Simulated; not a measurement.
# C2H6Zn···C3H6O: what the fields show

```xyz
19

Zn   -1.2327   -0.9684   -1.1298
C    -0.9233   -2.6819   -0.2353
C    -1.5960    0.5167   -2.3538
O    -0.5601    0.3797    0.7606
C     0.5536    0.7791    1.0226
C     0.8359    1.5021    2.3040
C     1.7103    0.5547    0.0927
H    -1.4429   -2.7080    0.7271
H    -1.2639   -3.5368   -0.8247
H     0.1431   -2.8274   -0.0325
H    -0.6723    1.0255   -2.6489
H    -2.2331    1.2607   -1.8664
H    -2.0965    0.1942   -3.2703
H     1.7089    1.0711    2.8016
H    -0.0312    1.4679    2.9604
H     1.0844    2.5442    2.0792
H     2.2111   -0.3723    0.3916
H     1.3599    0.4400   -0.9326
H     2.4449    1.3589    0.1544
```

The reactant side of a reaction path; geometry: PBE0-D4/def2-TZVP.

Theory: RKS PBE0-D4/def2-TZVPP.

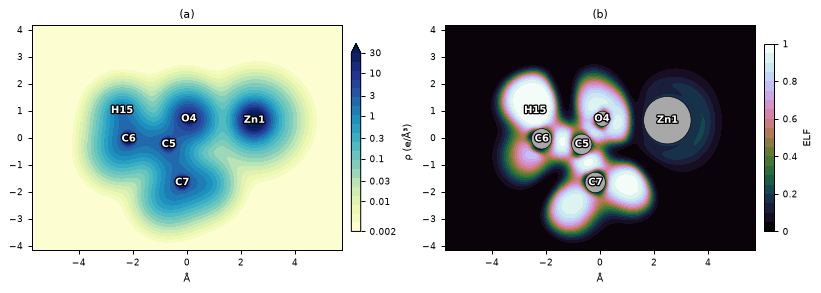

Figure 1. (a) electron density; (b) ELF on the plane of atoms O4, C5 and C6. Grey discs cover the atomic cores in the ELF map.

**Describe what can be read from this map.**

The section cuts through Zn, O, C and H sites. Zn1···O4 (2.42 Å): the density falls to about 0.2 e/Å³ on the way; the ELF dips to about 0.05 between them. C–O (1.21 Å): ρ is about 3.4 e/Å³ halfway; the ELF peaks at about 0.85 between the atoms (a short, multiple covalent bond). C–C (1.50 Å): the density is about 1.8 e/Å³ at the midpoint; the ELF peaks at about 0.95 between the atoms, as expected for a shared electron pair. C–H (1.09 Å): the density is about 2 e/Å³ at the midpoint; the ELF climbs to about 1 towards the hydrogen, as it does in any bond to H; a covalent bond by its length. The ELF also peaks beside O4, away from the bonds: lone-pair regions.

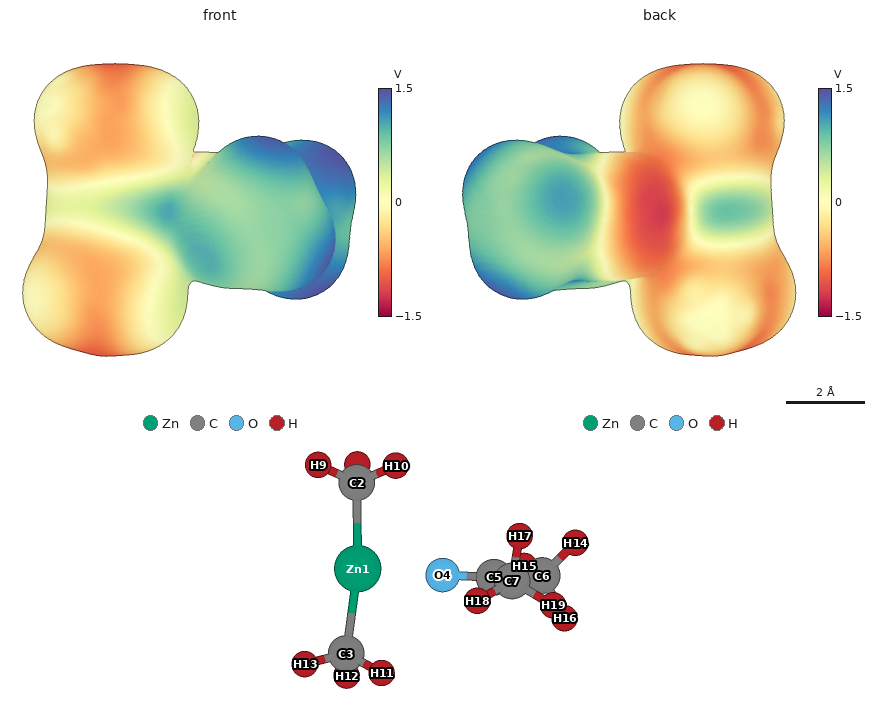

Figure 2. The molecular electrostatic potential painted on the density surface at 0.002 e/bohr³, seen from the front and from behind; the colour scale runs from red (negative) to blue (positive). The bare structure is drawn below in the same view.

**Where is the surface potential most negative and most positive?**

The most negative region (about −1.1 V, or −25 kcal/mol for a unit charge) lies over O4, the most positive (about +1.4 V, or +32 kcal/mol for a unit charge) over the C and H atoms. O4 is a likely acceptor of a hydrogen bond.

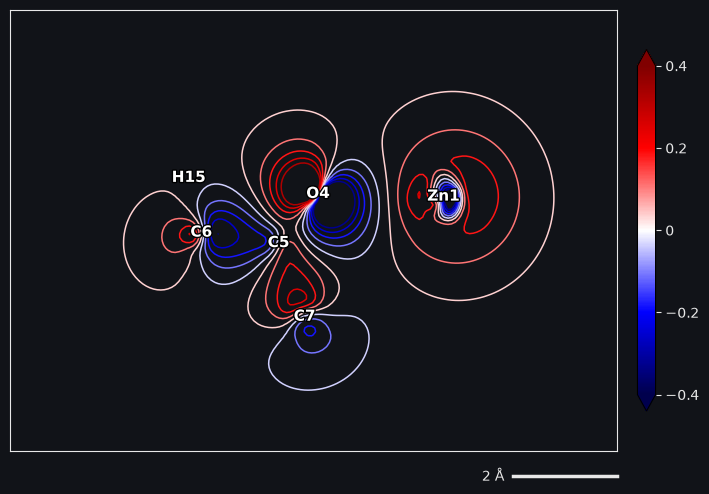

Figure 3. The HOMO−1 on the plane of atoms O4, C5 and C6 (values in Å⁻³ᐟ²; the overall sign is arbitrary).

**Describe this orbital and give its energy.**

It lies mainly on Zn1 (about 25 %), O4 (about 25 %), C2 (about 10 %) and C3 (about 10 %). Its energy is −7.42 eV.

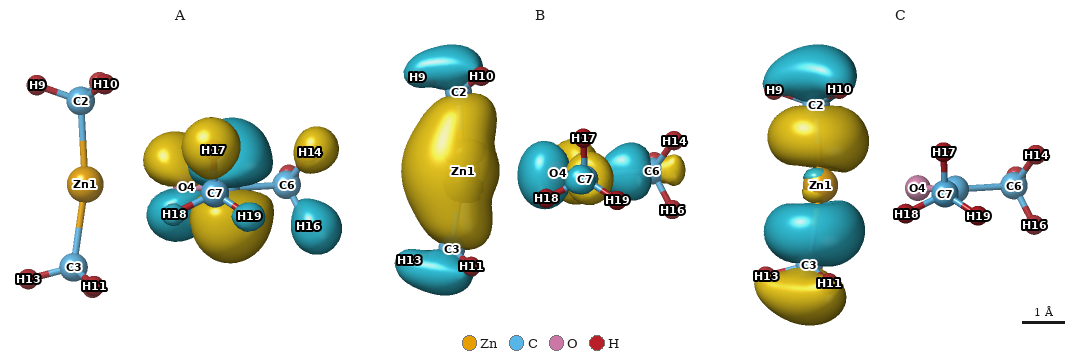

Figure 4. Three frontier orbitals at ±0.1 Å⁻³ᐟ² (yellow and cyan are the two phases), in no order.

**Which picture is the HOMO−1, the HOMO and the LUMO?**

B is the HOMO−1 (−7.42 eV). By Hirshfeld shares it lies mainly on Zn1 (about 25 %), O4 (about 25 %), C2 (about 10 %) and C3 (about 10 %). C is the HOMO (−6.45 eV). By Hirshfeld shares it lies mainly on C2 (about 30 %), C3 (about 30 %) and Zn1 (about 20 %). A is the LUMO (−1.01 eV). By Hirshfeld shares it lies mainly on C5 (about 40 %), O4 (about 30 %) and C7 (about 5 %); π-antibonding (π*) across C5–O4.

**What is the HOMO–LUMO gap?**

5.44 eV between the orbital energies.

The PBE0-D4/def2-TZVPP run behind this (19 atoms in its input) took 12 s (wall time) on one NVIDIA H100 GPU, with 5 threads of AMD EPYC 7R13. The command was `dft run in.yaml --threads 5 --pin off --events-out ev --progress --plain --max-ram 66560MiB --backend cuda --devices 0, --max-vram 37GiB`. The host and GPU were shared with other jobs. The program was a development build.
